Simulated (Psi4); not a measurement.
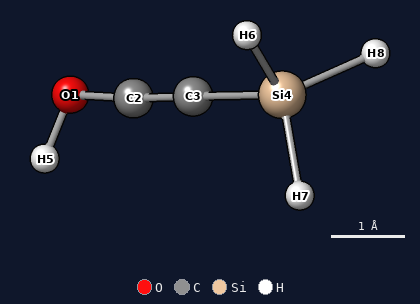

Fig. 1: The input geometry (ball-and-stick view, seen at a tilt; atoms are numbered from 1 in the order of the input).

## Single-point calculation of C2H4OSi

C2H4OSi, computed with CCSD/6-31G*, RHF (Psi4 1.11).

The geometry comes from this level: PBE0-D4/def2-TZVP.

The input (calc.in)
```
memory 1.6 GB

molecule geom {
  O      2.579200     0.927900     0.488100
  C      1.380900     0.489600     0.263100
  C      0.263000     0.053700     0.119800
  Si    -1.409600    -0.594800    -0.108400
  H      2.920800     1.394400    -0.284700
  H     -2.349500     0.046300     0.846200
  H     -1.863400    -0.311200    -1.494000
  H     -1.429300    -2.063000     0.114200
  symmetry c1
}

set {
  basis           6-31G*
  reference       rhf
  scf_type        pk
  num_frozen_docc 8
  guess           huckel
}

e, wfn = energy("ccsd", return_wfn=True)
```

Run on 1 thread of Intel Xeon @ 2.90GHz (Ice Lake), 16 GiB of memory available, shared host.

Command:
```bash
psi4 -n 1 calc.in calc.out
```

The program's output
```
Psi4 1.11 release

   => Loading Basis Set <=

    Name: 6-31G*
    Role: ORBITAL
    Keyword: BASIS

         ---------------------------------------------------------
                                   SCF
                              RHF Reference
                        1 Threads,   1525 MiB Core
         ---------------------------------------------------------

  ==> Geometry <==

    Molecular point group: c1
    Full point group: C1

    Geometry (in Angstrom), charge = 0, multiplicity = 1:

       Center              X                  Y                   Z               Mass
    ------------   -----------------  -----------------  -----------------  -----------------
         O            2.318073710705     0.875405058283     0.369431347309    15.994914619570
         C            1.119773710705     0.437105058283     0.144431347309    12.000000000000
         C            0.001873710705     0.001205058283     0.001131347309    12.000000000000
         SI          -1.670726289295    -0.647294941717    -0.227068652691    27.976926534650
         H            2.659673710705     1.341905058283    -0.403368652691     1.007825032230
         H           -2.610626289295    -0.006194941717     0.727531347309     1.007825032230
         H           -2.124526289295    -0.363694941717    -1.612668652691     1.007825032230
         H           -1.690426289295    -2.115494941717    -0.004468652691     1.007825032230

  Running in c1 symmetry.

  Rotational constants: A =      2.54366  B =      0.07120  C =      0.07098 [cm^-1]
  Rotational constants: A =  76256.90691  B =   2134.64608  C =   2127.90435 [MHz]
  Nuclear repulsion =  131.754141004311577

  Charge       = 0
  Multiplicity = 1
  Electrons    = 38
  Nalpha       = 19
  Nbeta        = 19

  ==> Algorithm <==

  SCF Algorithm Type is PK.
  DIIS enabled.
  MOM disabled.
  Fractional occupation disabled.
  Guess Type is HUCKEL.
  Energy threshold   = 1.00e-08
  Density threshold  = 1.00e-08
  Integral threshold = 1.00e-12

  ==> Primary Basis <==

  Basis Set: 6-31G*
    Blend: 6-31G*
    Number of shells: 34
    Number of basis functions: 72
    Number of Cartesian functions: 72
    Spherical Harmonics?: false
    Max angular momentum: 2

  ==> Integral Setup <==

  Using in-core PK algorithm.
   Calculation information:
      Number of atoms:                   8
      Number of AO shells:              34
      Number of primitives:             88
      Number of atomic orbitals:        72
      Number of basis functions:        72

      Integral cutoff                 1.00e-12
      Number of threads:                 1

  Performing in-core PK
  Using 6909012 doubles for integral storage.
  We computed 152547 shell quartets total.
  Whereas there are 177310 unique shell quartets.

  ==> DiskJK: Disk-Based J/K Matrices <==

    J tasked:                  Yes
    K tasked:                  Yes
    wK tasked:                  No
    Memory [MiB]:             1144
    Schwarz Cutoff:          1E-12

  Minimum eigenvalue in the overlap matrix is 5.5050047829E-04.
  Reciprocal condition number of the overlap matrix is 8.8638680522E-05.
    Using symmetric orthogonalization.

  ==> Pre-Iterations <==

   -------------------------------------------------------
    Irrep   Nso     Nmo     Nalpha   Nbeta   Ndocc  Nsocc
   -------------------------------------------------------
     A         72      72      19      19      19       0
   -------------------------------------------------------
    Total      72      72      19      19      19       0
   -------------------------------------------------------

  ==> Iterations <==

                        Total Energy        Delta E     RMS |[F,P]|

   @RHF iter   1:  -440.80971390836237   -4.40810e+02   2.23769e-02 DIIS/ADIIS
   @RHF iter   2:  -441.69144365353202   -8.81730e-01   4.59321e-03 DIIS/ADIIS
   @RHF iter   3:  -441.75012540671935   -5.86818e-02   1.92730e-03 DIIS/ADIIS
   @RHF iter   4:  -441.76005293659125   -9.92753e-03   5.67974e-04 DIIS/ADIIS
   @RHF iter   5:  -441.76114123076326   -1.08829e-03   1.93632e-04 DIIS/ADIIS
   @RHF iter   6:  -441.76132459698175   -1.83366e-04   6.74979e-05 DIIS
   @RHF iter   7:  -441.76134898323357   -2.43863e-05   3.05206e-05 DIIS
   @RHF iter   8:  -441.76135632039154   -7.33716e-06   1.22311e-05 DIIS
   @RHF iter   9:  -441.76135886210545   -2.54171e-06   5.60905e-06 DIIS
   @RHF iter  10:  -441.76135951734796   -6.55243e-07   1.46781e-06 DIIS
   @RHF iter  11:  -441.76135955188806   -3.45401e-08   2.78821e-07 DIIS
   @RHF iter  12:  -441.76135955271656   -8.28493e-10   6.29844e-08 DIIS
   @RHF iter  13:  -441.76135955274964   -3.30829e-11   1.36076e-08 DIIS
   @RHF iter  14:  -441.76135955275089   -1.25056e-12   2.87383e-09 DIIS
  Energy and wave function converged.

  ==> Post-Iterations <==

    Orbital Energies [Eh]
    ---------------------

    Doubly Occupied:

       1A    -68.772801     2A    -20.652758     3A    -11.309410
       4A    -11.208161     5A     -6.130187     6A     -4.236601
       7A     -4.236449     8A     -4.236361     9A     -1.464243
      10A     -1.018388    11A     -0.833497    12A     -0.745758
      13A     -0.675243    14A     -0.628577    15A     -0.550281
      16A     -0.488550    17A     -0.486722    18A     -0.385292
      19A     -0.367781

    Virtual:

      20A      0.156789    21A      0.161929    22A      0.170636
      23A      0.196223    24A      0.266129    25A      0.276696
      26A      0.280964    27A      0.331126    28A      0.402722
      29A      0.418502    30A      0.422451    31A      0.467130
      32A      0.675917    33A      0.756303    34A      0.761571
      35A      0.820597    36A      0.822831    37A      0.881626
      38A      0.882779    39A      0.890355    40A      0.974683
      41A      1.028812    42A      1.038096    43A      1.099328
      44A      1.175697    45A      1.253626    46A      1.256520
      47A      1.304651    48A      1.390893    49A      1.437260
      50A      1.438144    51A      1.493780    52A      1.627708
      53A      1.703658    54A      1.725707    55A      1.743000
      56A      1.828177    57A      1.989886    58A      2.084915
      59A      2.221714    60A      2.293157    61A      2.309661
      62A      2.353883    63A      2.720403    64A      2.815501
      65A      3.153860    66A      3.214649    67A      3.221511
      68A      3.303805    69A      3.726614    70A      4.550442
      71A      4.709296    72A      5.277920

    Final Occupation by Irrep:
              A
    DOCC [    19 ]
    NA   [    19 ]
    NB   [    19 ]

  @RHF Final Energy:  -441.76135955275089

   => Energetics <=

    Nuclear Repulsion Energy =            131.7541410043115775
    One-Electron Energy =                -870.1768811531587744
    Two-Electron Energy =                 296.6613805960963077
    Total Energy =                       -441.7613595527508892

Computation Completed

Properties will be evaluated at   0.000000,   0.000000,   0.000000 [a0]

Properties computed using the SCF density matrix

 Multipole Moments:

 ------------------------------------------------------------------------------------
     Multipole            Electronic (a.u.)      Nuclear  (a.u.)        Total (a.u.)
 ------------------------------------------------------------------------------------

 L = 1.  Multiply by 2.5417464519 to convert [e a0] to [Debye]
 Dipole X            :          4.0817457           -3.5557068            0.5260390
 Dipole Y            :          1.5468132           -1.0818829            0.4649303
 Dipole Z            :          0.6459983           -1.2152995           -0.5693012
 Magnitude           :                                                    0.9038700

 ------------------------------------------------------------------------------------

	total time  =          2 seconds =       0.03 minutes
 MINTS: Wrapper to libmints.

   Calculation information:
      Number of threads:                 1
      Number of atoms:                   8
      Number of AO shells:              34
      Number of SO shells:              34
      Number of primitives:             88
      Number of atomic orbitals:        72
      Number of basis functions:        72

      Number of irreps:                  1
      Integral cutoff                 1.00e-12
      Number of functions per irrep: [  72 ]

 OEINTS: Overlap, kinetic, potential, dipole, and quadrupole integrals
         stored in file 35.

      Computing two-electron integrals...done
      Computed 3054263 non-zero two-electron integrals.
        Stored in file 33.

	Wfn Parameters:
	--------------------
	Wavefunction         = CCSD
	Number of irreps     = 1
	Number of MOs        = 72
	Number of active MOs = 64
	AO-Basis             = NONE
	Semicanonical        = false
	Reference            = RHF
	Print Level          = 1

	IRREP	# MOs	# FZDC	# DOCC	# SOCC	# VIRT	# FZVR
	-----	-----	------	------	------	------	------
	 A	   72	    8	    11	    0	    53	    0
	Transforming integrals...
	IWL integrals will be deleted.
	(OO|OO)...
	Presorting SO-basis two-electron integrals.
	Sorting File: SO Ints (nn|nn) nbuckets = 1
	Constructing frozen core operators
	Starting first half-transformation.
	Sorting half-transformed integrals.
	First half integral transformation complete.
	Starting second half-transformation.
	Two-electron integral transformation complete.
	(OO|OV)...
	Starting second half-transformation.
	Two-electron integral transformation complete.
	(OO|VV)...
	Starting second half-transformation.
	Two-electron integral transformation complete.
	(OV|OO)...
	Starting first half-transformation.
	Sorting half-transformed integrals.
	First half integral transformation complete.
	Starting second half-transformation.
	Two-electron integral transformation complete.
	(OV|OV)...
	Starting second half-transformation.
	Two-electron integral transformation complete.
	(OV|VV)...
	Starting second half-transformation.
	Two-electron integral transformation complete.
	(VV|OO)...
	Starting first half-transformation.
	Sorting half-transformed integrals.
	First half integral transformation complete.
	Starting second half-transformation.
	Two-electron integral transformation complete.
	(VV|OV)...
	Starting second half-transformation.
	Two-electron integral transformation complete.
	(VV|VV)...
	Starting second half-transformation.
	Two-electron integral transformation complete.
	Frozen core energy     =   -491.68766281935018

	Size of irrep 0 of <ab|cd> integrals:      7.890 (MW) /     63.124 (MB)
	Total:                                     7.890 (MW) /     63.124 (MB)

	Size of irrep 0 of <ia|bc> integrals:      1.638 (MW) /     13.101 (MB)
	Total:                                     1.638 (MW) /     13.101 (MB)

	Size of irrep 0 of tijab amplitudes:       0.340 (MW) /      2.719 (MB)
	Total:                                     0.340 (MW) /      2.719 (MB)

	Nuclear Rep. energy          =    131.75414100431158
	SCF energy                   =   -441.76135955275089
	One-electron energy          =   -148.36701065282668
	Two-electron energy          =     66.53917291511431
	Reference energy             =   -441.76135955275095

	total time  =          2 seconds =       0.03 minutes
            **************************
            *                        *
            *        CCENERGY        *
            *                        *
            **************************

    Nuclear Rep. energy (wfn)     =  131.754141004311577
    SCF energy          (wfn)     = -441.761359552750889
    Reference energy    (file100) = -441.761359552750946

    Input parameters:
    -----------------
    Wave function   =     CCSD
    Reference wfn   =     RHF
    Brueckner       =     No
    Memory (Mbytes) =     1600.0
    Maxiter         =     50
    R_Convergence   =     1.0e-07
    E_Convergence   =     1.0e-06
    Restart         =     Yes
    DIIS            =     Yes
    AO Basis        =     NONE
    ABCD            =     NEW
    Cache Level     =     2
    Cache Type      =     LOW
    Print Level     =     1
    Num. of threads =     1
    # Amps to Print =     10
    Print MP2 Amps? =     No
    Analyze T2 Amps =     No
    Print Pair Ener =     No
    Local CC        =     No
    SCS-MP2         =     False
    SCSN-MP2        =     False
    SCS-CCSD        =     False

MP2 correlation energy -0.4996640245986972
                Solving CC Amplitude Equations
                ------------------------------
  Iter             Energy              RMS        T1Diag      D1Diag    New D1Diag    D2Diag
  ----     ---------------------    ---------   ----------  ----------  ----------   --------
     0        -0.499664024598697    0.000e+00    0.000000    0.000000    0.000000    0.155743
     1        -0.507600842992061    7.828e-02    0.010914    0.027445    0.027445    0.155874
     2        -0.524456708853075    2.969e-02    0.011486    0.028054    0.028054    0.166977
     3        -0.528718823330572    1.271e-02    0.013525    0.033236    0.033236    0.171994
     4        -0.528792736983586    3.611e-03    0.013802    0.034085    0.034085    0.173269
     5        -0.528912270607127    1.424e-03    0.013917    0.034442    0.034442    0.174072
     6        -0.528933339272060    3.675e-04    0.013931    0.034555    0.034555    0.174239
     7        -0.528929309643942    1.150e-04    0.013926    0.034550    0.034550    0.174265
     8        -0.528929873971263    3.424e-05    0.013925    0.034551    0.034551    0.174276
     9        -0.528930890789002    1.356e-05    0.013924    0.034552    0.034552    0.174279
    10        -0.528930366636909    5.956e-06    0.013924    0.034552    0.034552    0.174279
    11        -0.528930475270056    2.040e-06    0.013924    0.034552    0.034552    0.174279
    12        -0.528930393743124    7.094e-07    0.013924    0.034552    0.034552    0.174278
    13        -0.528930393365652    2.816e-07    0.013924    0.034552    0.034552    0.174278
    14        -0.528930396110931    1.067e-07    0.013924    0.034552    0.034552    0.174278
    15        -0.528930395399241    3.767e-08    0.013924    0.034552    0.034552    0.174278

    Iterations converged.

    Largest TIA Amplitudes:
             10  13        -0.0201771711
              9  14        -0.0191834567
              5   2        -0.0189354495
              5   5        -0.0187033170
              8   2        -0.0176673248
              7   0        -0.0148081087
              6   1         0.0116823575
              9  22         0.0092698540
             10  21         0.0091712382
              4   4         0.0090413143

    Largest TIjAb Amplitudes:
     10  10   5   5        -0.0450218484
      9   9   4   4        -0.0407653436
      9   9   0   0        -0.0402589653
     10  10   2   2        -0.0391347304
     10  10   2   5        -0.0345478597
     10  10   5   2        -0.0345478597
      9   9   0   4         0.0338510516
      9   9   4   0         0.0338510516
      8   8   2   2        -0.0283765105
      8   8   9   9        -0.0283618020

    SCF energy       (wfn)                    = -441.761359552750889
    Reference energy (file100)                = -441.761359552750946

    Opposite-spin MP2 correlation energy      =   -0.374193481786584
    Same-spin MP2 correlation energy          =   -0.125470542812113
    Singles MP2 correlation energy            =   -0.000000000000000
    MP2 correlation energy                    =   -0.499664024598697
      * MP2 total energy                      = -442.261023577349647

    Opposite-spin CCSD correlation energy     =   -0.418257617860802
    Same-spin CCSD correlation energy         =   -0.110672777538439
    Singles CCSD correlation energy           =    0.000000000000000
    CCSD correlation energy                   =   -0.528930395399241
      * CCSD total energy                     = -442.290289948150189

    Psi4 run time: 0:00:12.03
```

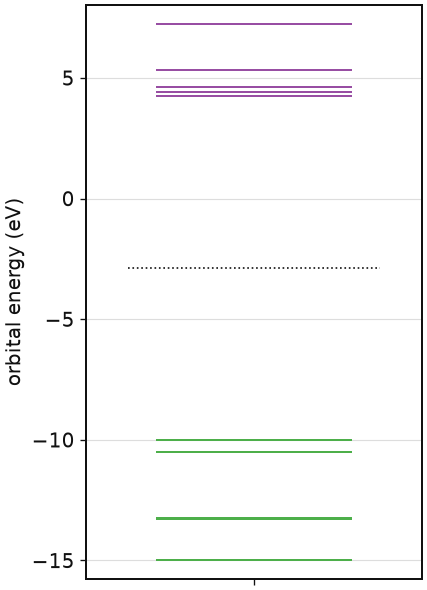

Fig. 2: Orbital energies near the frontier (SCF reference); the dotted line parts filled from empty levels, and levels within 0.02 eV of each other stand side by side. Highest filled −10.01 eV, lowest empty 4.27 eV, 14.28 eV apart.

Summary

```csv
quantity,value
outcome,converged
total energy,−442.290290 hartree
SCF energy,−441.761360 hartree
MP2 energy,−442.261024 hartree
CCSD energy,−442.290290 hartree
correlation energy,−0.528930 hartree
basis functions,72
T1 diagnostic,0.014
HOMO of the SCF reference,−10.01 eV
LUMO of the SCF reference,4.27 eV
wall time,14 s
peak memory,0.38 GiB
```
